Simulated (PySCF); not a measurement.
**CF (SMILES [C]F) at UHF-D3(0)/def2-TZVPP (sfX2C, seminumerical exchange, max memory mb 1860)**

What is the energy difference between two shapes of CF at UHF-D3(0)/def2-TZVPP (sfX2C, seminumerical exchange, max memory mb 1860)? The job is set up through a Python script.

The results are computed with PySCF 2.14.0.

## 1. The system as given

CF: 2 atoms, total charge 0, spin state doublet. SMILES: `[C]F`. The coordinates come from a GFN2-xTB relaxation.

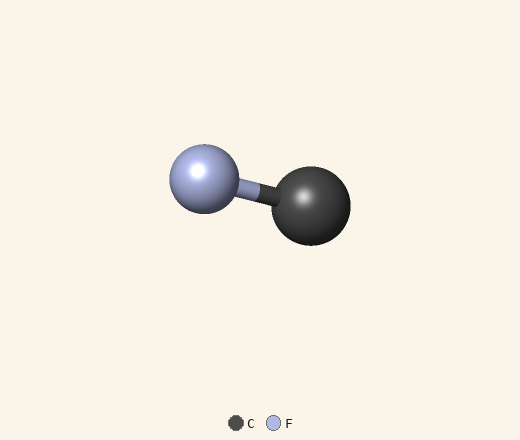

Viewed from a chosen angle; carbon dark grey, fluorine light blue.

## 2. Energy and gradient at UHF-D3(0)/def2-TZVPP (sfX2C, seminumerical exchange, max memory mb 1860)

geometry.xyz

```xyz
2
CF
C      0.000000     0.000000     0.000000
F      0.000000     0.000000     1.274400
```

job.py

```python
from pyscf import gto, scf
from pyscf import sgx

mol = gto.M(
    atom='geometry.xyz',
    spin=1,
    max_memory=1860,
    charge=0,
    verbose=4,
    basis='def2-tzvpp',
)

mf = scf.UHF(mol)
mf = mf.sfx2c1e()
mf = sgx.sgx_fit(mf, auxbasis='def2-universal-jfit')
mf.max_cycle = 100
mf.disp = 'd3zero'
mf.kernel()

e_tot = mf.e_tot
print(f'total energy: {e_tot:.8f} hartree')
grad = mf.nuc_grad_method().kernel()
```

Started as:

```console
OMP_NUM_THREADS=1 python job.py
```

Output:

```text
PySCF version 2.14.0

[INPUT] num. atoms = 2
[INPUT] num. electrons = 15
[INPUT] charge = 0
[INPUT] spin (= nelec alpha-beta = 2S) = 1
[INPUT] symmetry False subgroup None
[INPUT] Mole.unit = angstrom
[INPUT] Symbol           X                Y                Z      unit          X                Y                Z       unit  Magmom
[INPUT]  1 C      0.000000000000   0.000000000000   0.000000000000 AA    0.000000000000   0.000000000000   0.000000000000 Bohr   0.0
[INPUT]  2 F      0.000000000000   0.000000000000   1.274400000000 AA    0.000000000000   0.000000000000   2.408266973146 Bohr   0.0

nuclear repulsion = 22.4227631745763
number of shells = 22
number of NR pGTOs = 92
number of NR cGTOs = 62
basis = def2-tzvpp
ecp = {}

******** <class 'pyscf.sgx.sgx.SGXsfX2C1eUHF'> ********
method = SGXsfX2C1eUHF
initial guess = minao
damping factor = 0
level_shift factor = 0
DIIS = <class 'pyscf.scf.diis.CDIIS'>
diis_start_cycle = 1
diis_space = 8
diis_damp = 0
SCF conv_tol = 1e-09
SCF conv_tol_grad = None
SCF max_cycles = 100
direct_scf = True
direct_scf_tol = 1e-13
number electrons alpha = 8  beta = 7

******** <class 'pyscf.x2c.sfx2c1e.SpinFreeX2CHelper'> ********
approx = 1e
xuncontract = 1
tot grids = 6992
Set gradient conv threshold to 3.16228e-05
Calc dispersion correction with DFTD3.
Parameters: xc=hf, version=d3zero, atm=False
init E= -137.283321994229

[... the frontier-level lines of each cycle are left out ...]


cycle= 1 E= -137.263113829865  delta_E= 0.0202  |g|= 0.336  |ddm|=  0.9
cycle= 2 E= -137.313691993351  delta_E= -0.0506  |g|= 0.184  |ddm|= 0.372
cycle= 3 E= -137.325663390412  delta_E= -0.012  |g|= 0.0529  |ddm|= 0.0955
cycle= 4 E= -137.327684831864  delta_E= -0.00202  |g|= 0.0195  |ddm|= 0.0564
cycle= 5 E= -137.328319997122  delta_E= -0.000635  |g|= 0.00542  |ddm|= 0.0458
cycle= 6 E= -137.328370975725  delta_E= -5.1e-05  |g|= 0.00146  |ddm|= 0.0129
cycle= 7 E= -137.328374171312  delta_E= -3.2e-06  |g|= 0.00042  |ddm|= 0.00315
cycle= 8 E= -137.328374433054  delta_E= -2.62e-07  |g|= 0.000172  |ddm|= 0.000606
cycle= 9 E= -137.328374488596  delta_E= -5.55e-08  |g|= 5.9e-05  |ddm|= 0.000258
cycle= 10 E= -137.328374495489  delta_E= -6.89e-09  |g|= 1.79e-05  |ddm|= 9.77e-05
cycle= 11 E= -137.328374495971  delta_E= -4.82e-10  |g|= 4.53e-06  |ddm|= 3.3e-05
Extra cycle  E= -137.32837449598  delta_E= -9.32e-12  |g|= 2.68e-06  |ddm|= 3.66e-06
converged SCF energy = -137.32837449598  <S^2> = 0.76214934  2S+1 = 2.0121127
total energy: -137.32837450 hartree

******** <class 'pyscf.sgx.grad.uhf.Gradients'> for <class 'pyscf.sgx.sgx.SGXsfX2C1eUHF'> ********
unit = Eh/Bohr
tot grids = 6992

WARN: SGX-JK neglects the overlap fitting contribution to the gradient, which can cause significant errors. For exact gradients, set fit_ovlp=False OR fit_ovlp=dfj=optk=True.

Calc dispersion correction with DFTD3.
Parameters: xc=hf, version=d3zero, atm=False
--------------- SGXsfX2C1eUHF gradients ---------------
         x                y                z
0 C    -0.0000000000     0.0000000000    -0.0201086723
1 F     0.0000000000    -0.0000000000     0.0200883957
----------------------------------------------
```

Wall time 6 s (1 thread of Arm Neoverse V2, shared host); peak memory 0.18 GiB.

## 3. The distorted shape at the same level

input.xyz

```xyz
2

C      0.031530    -0.039716    -0.066281
F     -0.015248    -0.008294     1.218411
```

run.py

```python
import pyscf.grad
from pyscf import gto
from pyscf import sgx

system = gto.M(
    atom='input.xyz',
    spin=1,
    max_memory=1860,
    basis='def2-tzvpp',
    verbose=4,
)

hf = system.UHF()
hf = hf.x2c()
hf = sgx.sgx_fit(hf, auxbasis='def2-universal-jfit')
hf.max_cycle = 100
hf.disp = 'd3zero'
hf.kernel()

e_final = hf.e_tot
print('E(%s) = %.9f' % ('HF', e_final))
grad = hf.Gradients().kernel()
```

Started as:

```console
OMP_NUM_THREADS=1 python run.py
```

Output:

```text
PySCF version 2.14.0

[INPUT] num. atoms = 2
[INPUT] num. electrons = 15
[INPUT] charge = 0
[INPUT] spin (= nelec alpha-beta = 2S) = 1
[INPUT] symmetry False subgroup None
[INPUT] Mole.unit = angstrom
[INPUT] Symbol           X                Y                Z      unit          X                Y                Z       unit  Magmom
[INPUT]  1 C      0.031530000000  -0.039716000000  -0.066281000000 AA    0.059583064708  -0.075052362763  -0.125252937262 Bohr   0.0
[INPUT]  2 F     -0.015248000000  -0.008294000000   1.218411000000 AA   -0.028814543947  -0.015673388477   2.302463097157 Bohr   0.0

nuclear repulsion = 22.2217609556861
number of shells = 22
number of NR pGTOs = 92
number of NR cGTOs = 62
basis = def2-tzvpp
ecp = {}

******** <class 'pyscf.sgx.sgx.SGXsfX2C1eUHF'> ********
method = SGXsfX2C1eUHF
initial guess = minao
damping factor = 0
level_shift factor = 0
DIIS = <class 'pyscf.scf.diis.CDIIS'>
diis_start_cycle = 1
diis_space = 8
diis_damp = 0
SCF conv_tol = 1e-09
SCF conv_tol_grad = None
SCF max_cycles = 100
direct_scf = True
direct_scf_tol = 1e-13
number electrons alpha = 8  beta = 7

******** <class 'pyscf.x2c.sfx2c1e.SpinFreeX2CHelper'> ********
approx = 1e
xuncontract = 1
tot grids = 6992
Set gradient conv threshold to 3.16228e-05
Calc dispersion correction with DFTD3.
Parameters: xc=hf, version=d3zero, atm=False
init E= -137.2568592682

[... the frontier-level lines of each cycle are left out ...]


cycle= 1 E= -137.260746997026  delta_E= -0.00389  |g|= 0.34  |ddm|= 0.891
cycle= 2 E= -137.312188973569  delta_E= -0.0514  |g|= 0.192  |ddm|= 0.376
cycle= 3 E= -137.325059108661  delta_E= -0.0129  |g|= 0.0534  |ddm|= 0.0974
cycle= 4 E= -137.327131547441  delta_E= -0.00207  |g|= 0.0197  |ddm|= 0.0568
cycle= 5 E= -137.327780143448  delta_E= -0.000649  |g|= 0.00541  |ddm|= 0.0461
cycle= 6 E= -137.327830663075  delta_E= -5.05e-05  |g|= 0.00147  |ddm|= 0.0127
cycle= 7 E= -137.327833898728  delta_E= -3.24e-06  |g|= 0.000423  |ddm|= 0.00313
cycle= 8 E= -137.327834165993  delta_E= -2.67e-07  |g|= 0.000174  |ddm|= 0.000607
cycle= 9 E= -137.327834223278  delta_E= -5.73e-08  |g|= 5.83e-05  |ddm|= 0.000264
cycle= 10 E= -137.327834230099  delta_E= -6.82e-09  |g|= 1.76e-05  |ddm|= 9.87e-05
cycle= 11 E= -137.327834230583  delta_E= -4.83e-10  |g|= 4.77e-06  |ddm|= 3.18e-05
Extra cycle  E= -137.327834230594  delta_E= -1.14e-11  |g|= 2.92e-06  |ddm|= 3.89e-06
converged SCF energy = -137.327834230594  <S^2> = 0.76224349  2S+1 = 2.0122062
E(HF) = -137.327834231

******** <class 'pyscf.sgx.grad.uhf.Gradients'> for <class 'pyscf.sgx.sgx.SGXsfX2C1eUHF'> ********
unit = Eh/Bohr
tot grids = 6992

WARN: SGX-JK neglects the overlap fitting contribution to the gradient, which can cause significant errors. For exact gradients, set fit_ovlp=False OR fit_ovlp=dfj=optk=True.

Calc dispersion correction with DFTD3.
Parameters: xc=hf, version=d3zero, atm=False
--------------- SGXsfX2C1eUHF gradients ---------------
         x                y                z
0 C     0.0015464012    -0.0010825819    -0.0297318371
1 F    -0.0011490663     0.0007799041     0.0296410653
----------------------------------------------
```

It took 6 s on 1 thread of Arm Neoverse V2, shared host; peak memory 0.18 GiB.

## 4. What came out

At UHF-D3(0)/def2-TZVPP (sfX2C, seminumerical exchange, max memory mb 1860):

| quantity | value |
| --- | --- |
| first shape: total energy | -137.32837 Eh |
| first shape: dipole moment | 0.41 D |
| first shape: HOMO energy (highest over α and β) | -10.88 eV |
| first shape: LUMO energy (lowest over α and β) | 1.78 eV |
| first shape: dispersion energy | -0.01 kJ/mol |
| first shape: ⟨S²⟩ | 0.762 |
| first shape: largest force on an atom | 1.034 eV/Å |
| distorted shape: total energy | -137.32783 Eh |
| distorted shape: dipole moment | 0.33 D |
| distorted shape: HOMO energy (highest over α and β) | -10.97 eV |
| distorted shape: LUMO energy (lowest over α and β) | 1.71 eV |
| distorted shape: dispersion energy | -0.01 kJ/mol |
| distorted shape: ⟨S²⟩ | 0.762 |
| distorted shape: largest force on an atom | 1.532 eV/Å |
| energy change with the atoms displaced | 0.015 eV |

In words: With the atoms displaced the energy rises by 0.01 eV (0.3 kcal/mol). The first shape isn't relaxed at this level, so the change isn't measured from a minimum. The largest force (first shape) is 1.03 eV/Å: the shape isn't a stationary point for this species at this level.
